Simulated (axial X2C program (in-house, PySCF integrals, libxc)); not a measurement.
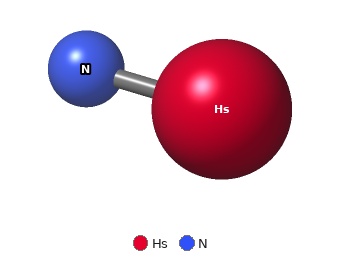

*The molecule at the reference distance of 1.663 Å.*

## Run report: HsN⁺, relativistic diatomic calculation

HsN⁺. The reference is closed-shell HsN⁺; the roots are vertical excitation energies. The distance is the PBE0 minimum at charge 1. Computed at this level: EOM-EE-CCSD, two-component X2C with atomic mean-field Coulomb and Gaunt terms, Hs dyall-acv3z, N dyall-av3z (cores contracted) (axial X2C program (in-house, PySCF integrals, libxc)).

### Input file
```
{"zs": [108, 7], "q": 1, "bas": ["dyall-acv3z", "dyall-av3z"], "r0": 1.85, "eom": "ee", "thr": -2.0, "nmax": 88}
```

The line is the task of a batch: nuclear charges, charge, bases, a first guess of the distance and further settings. This report covers the levels named above. The log is that of the reference distance 1.663 Å.

The run was one of a batch that the task file lists, launched with:
```bash
python <driver script> task.json out
```

### The program's output
```
two-component X2C + atomic mean field  HF
basis functions 287  fitting functions 1280  grid points 5074
iter        total energy     max residual
   1     -42816.959240082     3.23e+00
   2     -42817.012387398     2.22e-02
   3     -42817.012751985     1.70e-01
   4     -42817.014816966     4.56e-02
   5     -42817.015090941     2.46e-03
   6     -42817.015332027     3.15e-02
   7     -42817.015395233     1.20e-02
   8     -42817.015426065     6.96e-04
   9     -42817.015437619     4.42e-03
  10     -42817.015440824     2.33e-03
  11     -42817.015441745     9.00e-05
  12     -42817.015441898     3.37e-04
  13     -42817.015441969     2.89e-04
  14     -42817.015441998     5.51e-05
  15     -42817.015442004     3.47e-05
  16     -42817.015442005     1.74e-05
  17     -42817.015442005     1.25e-06
converged
one-electron -58075.17959821  Coulomb 15733.24159667  exact exchange -661.06026502  xc functional 0.00000000  nuclear repulsion 240.56402373  atomic mean-field constant -54.58119917
correlated 12  virtual 350  natural virtual 88  E(MP2) -0.477427408  MP2 remainder -0.064038022
iter   CCSD correlation   residual
   1     -0.346439873   3.35e-01
   2     -0.379104217   1.92e-01
   3     -0.385766582   5.85e-02
   4     -0.388058602   3.36e-02
   5     -0.389047388   1.57e-02
   6     -0.389021502   7.54e-03
   7     -0.389024599   4.49e-03
   8     -0.389128040   2.62e-03
   9     -0.389123231   1.47e-03
  10     -0.389143218   6.91e-04
  11     -0.389140281   2.48e-04
  12     -0.389135072   1.04e-04
  13     -0.389138146   5.32e-05
  14     -0.389136991   2.96e-05
  15     -0.389137346   1.51e-05
  16     -0.389137399   7.42e-06
  17     -0.389137241   4.00e-06
  18     -0.389137284   2.56e-06
  19     -0.389137212   1.82e-06
  20     -0.389137213   1.24e-06
(T) -0.02461310692748878  T1 0.0514  D1 0.0872  max T2 0.112
EOM-EE-CCSD roots
2*Omega      energy/Eh   energy/eV  one-particle weight
    0       0.09308098      2.5329      0.925
    0       0.09993107      2.7193      0.921
    0       0.15466400      4.2086      0.932
    0       0.16514062      4.4937      0.911
    0       0.17196354      4.6794      0.046  not converged
    2       0.04368469      1.1887      0.971
    2       0.10311452      2.8059      0.917
    2       0.13327883      3.6267      0.931
    2       0.16578994      4.5114      0.921
    4       0.08028968      2.1848      0.904
    4       0.12194020      3.3182      0.949
    4       0.15799429      4.2992      0.881
    6       0.05736912      1.5611      0.973
```

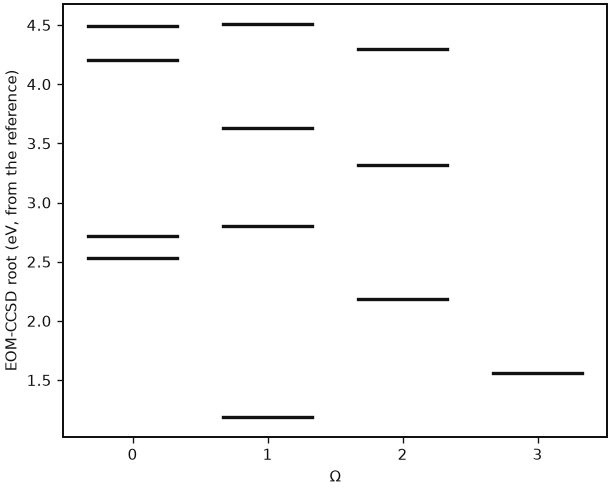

*EOM-CCSD roots by Ω at 1.66 Å.*

The lowest has Ω = 1 and lies at 1.189 eV, with one-particle weight 0.97.

### Key numbers

```tsv
quantity	value
outcome	converged
HF energy of the reference HsN⁺	−42817.01544 hartree
MP2 energy of the reference HsN⁺	−42817.49287 hartree
CCSD energy of the reference HsN⁺ (with the MP2 share of the virtual spinors left out of the coupled-cluster step)	−42817.46862 hartree
CCSD(T) energy of the reference HsN⁺	−42817.49323 hartree
T1 diagnostic (spinor form; for a closed shell √2 times the usual value)	0.051
hardware	1 thread of Arm Neoverse V2, 24 GiB of memory available, shared host
wall time	46 s
peak memory	0.86 GiB
```

### Remarks

Caveats: some roots did not converge.
